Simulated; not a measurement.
## Geometry relaxation, with input and output: Ni

- system: Ni (Fm-3m, 1 atom in the cell)
- method: DFT, PBE, plane waves, PAW

The structure was built on a prototype by a generator; it need not be a known phase. The run did not end well. Figures and captions count atoms from 1; the log counts them from 0 in places.

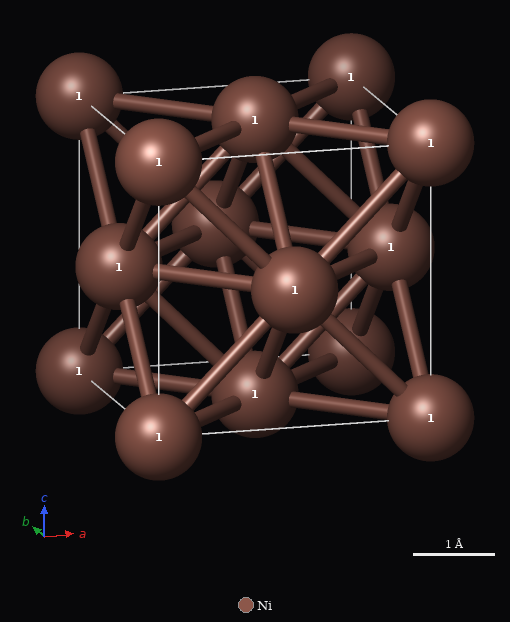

Figure 1. The input geometry (ball-and-stick view of the cell 4 times as large as that of the calculation, set on its symmetry axes, seen slightly off an axis; atoms are numbered from 1 in the order of the input). Near neighbours in the crystal (not all of them lie inside the picture): Ni has 12 Ni at 2.49 Å.

The input:
```yaml
crystal:
  lattice:
    - [0.0, 1.7597012234, 1.7597012234]
    - [1.7597012234, 0.0, 1.7597012234]
    - [1.7597012234, 1.7597012234, 0.0]
  atoms:
    - { symbol: Ni, position: [0.0, 0.0, 0.0], spin: 1.0 }
  symmetry: { detect: false }
magnetization:
  spin_polarized: true
kpoints:
  mp_grid: { grid: [26, 26, 26] }
scf:
  occupations: { method: fermi_dirac, width: 0.05 }
hamiltonian:
  xc: pbe
  pseudopotentials: { kind: paw }
output:
  forces: true
  stress: true
  write_density: true
  write_potential: true
  elf: true
  volumetric_format: npy
relax:
  f_tol: 0.005
  max_steps: 40
  cell: {}
basis:
  xc_grid: 1
```

Launched with:
```bash
dft run input.yaml --threads 2 --pin off --max-ram 6144MiB --backend cpu --events-out ev --progress --plain --runs-dir out
```

Output:
```
Engine: dft, x86_64-unknown-linux-gnu
Pseudopotentials: kind: paw
Pseudopotential: Ni, paw, valence charge 18, recommended cutoff 420 eV (normal), Ni.paw
Functional definition: PBE
  parameter kappa = 0.804
  parameter beta = 0.06672455060314922
  exchange = pbe_x(kappa = kappa, mu = beta*pi^2/3)
  correlation = pbe_c(beta = beta)
Crystal: 1 atoms, lattice volume = 10.898 Å³
Basis set: ecut = 420 eV, 181 PW (Γ)
Bands: 14, of which v1, the nominal top of the filled ones, is band 9 counted from 1 (8 counted from 0)
Symmetry: 1 space group operations
k-points: 8792 of 17576 (time reversal used)
Non-local potential: Ni, projectors of the file, l = 0: 3, l = 1: 2, l = 2: 3, l = 3: 1
PAW form: soft (Blöchl's): semilocal exchange-correlation on the pseudo side does not see the compensation charge
PAW one-centre angular grid: Ni, 590 points (default); XC on 64 Gauss nodes
Initial density: superposition of atomic densities (chi_scale 0.1, normalization cell)
Starting moments: Σ|m| = 1 μB on 1 of 1 site
Initial wavefunctions: pseudopotential atomic-orbital guess
Functional: x = pbe(κ = 0.804, μ = 0.2195149727645171), c = pbe(β = 0.06672455060314922)
SCF iter   1: F=—  HF=-5839.019802 eV  |F-HF|=—  |Δ(HF+E_count)|=         —  Δρ=6.78e-2 (↑3.52e-2 ↓6.78e-2)  dr2=6.94e-1  dr2_m=2.96e-2  M=0.913 μB ∫|m|=0.980 μB  β_m=0.30  ethr=3.10e-3  ⟨swp⟩=5.7  Hψ=1305106  notcnv=0
Mixer restart at iter 1: flushing history
preconditioner: auto → none  [metal: Δε(μ)=0.000 eV  Ē_g=15.909 eV  σ=0.050 eV  W_gap=0.00  n_scr=0 (ndim 8)  ℏωp=35.6 eV  f_vac=0.000  D(μ)=1.40/eV (n_scr^D=14)]
SCF iter   2: F=—  HF=-5838.870690 eV  |F-HF|=—  |Δ(HF+E_count)|=   1.49e-1  Δρ=3.98e-2 (↑3.98e-2 ↓3.71e-2)  dr2=2.84e-1  dr2_m=6.42e-3  M=0.839 μB ∫|m|=0.916 μB  β_m=0.24  ethr=3.10e-3  ⟨swp⟩=2.7  Hψ=526370  notcnv=0  defer=6589
SCF iter   3: F=—  HF=-5839.041517 eV  |F-HF|=—  |Δ(HF+E_count)|=         —  Δρ=2.78e-2 (↑1.02e-2 ↓2.78e-2)  dr2=3.13e-2  dr2_m=2.34e-2  M=0.760 μB ∫|m|=0.830 μB  β_m=0.24  ethr=1.58e-3  ⟨swp⟩=2.6  Hψ=418893  notcnv=0  defer=6588
Mixer restart at iter 3: flushing history
SCF iter   4: F=—  HF=-5839.266399 eV  |F-HF|=—  |Δ(HF+E_count)|=   2.25e-1  Δρ=2.33e-2 (↑8.65e-3 ↓2.33e-2)  dr2=1.69e-2  dr2_m=2.05e-2  M=0.740 μB ∫|m|=0.814 μB  β_m=0.62  ethr=1.74e-4  ⟨swp⟩=2.6  Hψ=422657  notcnv=0  defer=6684
SCF iter   5: F=—  HF=-5839.723374 eV  |F-HF|=—  |Δ(HF+E_count)|=   4.57e-1  Δρ=2.36e-2 (↑8.12e-3 ↓2.36e-2)  dr2=6.27e-2  dr2_m=7.02e-3  M=0.651 μB ∫|m|=0.742 μB  β_m=0.70  ethr=9.41e-5  ⟨swp⟩=2.3  Hψ=480905  notcnv=0  defer=6843
SCF iter   6: F=—  HF=-5839.717344 eV  |F-HF|=—  |Δ(HF+E_count)|=   6.03e-3  Δρ=2.44e-2 (↑1.80e-2 ↓2.44e-2)  dr2=1.03e-1  dr2_m=1.58e-3  M=0.631 μB ∫|m|=0.730 μB  β_m=0.58  ethr=9.41e-5  ⟨swp⟩=3.0  Hψ=639129  notcnv=0  defer=8499
SCF iter   7: F=—  HF=-5839.725779 eV  |F-HF|=—  |Δ(HF+E_count)|=   8.43e-3  Δρ=9.71e-3 (↑7.39e-3 ↓9.71e-3)  dr2=1.68e-2  dr2_m=2.24e-4  M=0.637 μB ∫|m|=0.732 μB  β_m=0.79  ethr=9.41e-5  ⟨swp⟩=2.4  Hψ=477195  notcnv=0  defer=8892
SCF iter   8: F=—  HF=-5839.727596 eV  |F-HF|=—  |Δ(HF+E_count)|=   1.82e-3  Δρ=2.39e-3 (↑1.62e-3 ↓2.39e-3)  dr2=9.49e-4  dr2_m=2.06e-5  M=0.641 μB ∫|m|=0.733 μB  β_m=0.71  ethr=9.35e-5  ⟨swp⟩=2.4  Hψ=398357  notcnv=0  defer=8892
SCF iter   9: F=—  HF=-5839.727624 eV  |F-HF|=—  |Δ(HF+E_count)|=   2.81e-5  Δρ=1.70e-4 (↑1.17e-4 ↓1.70e-4)  dr2=4.51e-6  dr2_m=1.80e-7  M=0.642 μB ∫|m|=0.734 μB  β_m=0.59  ethr=5.27e-6  ⟨swp⟩=2.4  Hψ=347685  notcnv=0  defer=8892
```

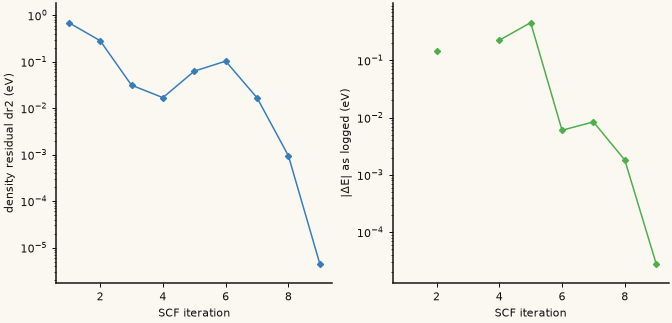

Figure 2. Convergence of the self-consistent field: density residual dr2 and size of the energy change against the SCF iteration. The run ended after 9 iterations.

```
Error: SIGTERM received: cancelled by the caller after 9 completed SCF iterations
```

What the run reported:

- outcome: stopped at the time limit
- space group (tolerance 0.01 Å): Fm-3m (225)
- hardware: 2 threads of Intel Xeon (Sapphire Rapids), 64 GiB of memory available, shared host
- wall time: 2.1 min (CPU time 3.9 min)
- peak memory: 3.4 GiB

What went wrong:

Settings chosen away from the usual ones: basis.xc_grid = 1, kpoints.mp_grid.grid = [26, 26, 26], crystal.symmetry = {"detect": false}. The run was cut off by its time limit, so the output is incomplete. The program warns: cancelled by the caller after 9 completed SCF iterations.
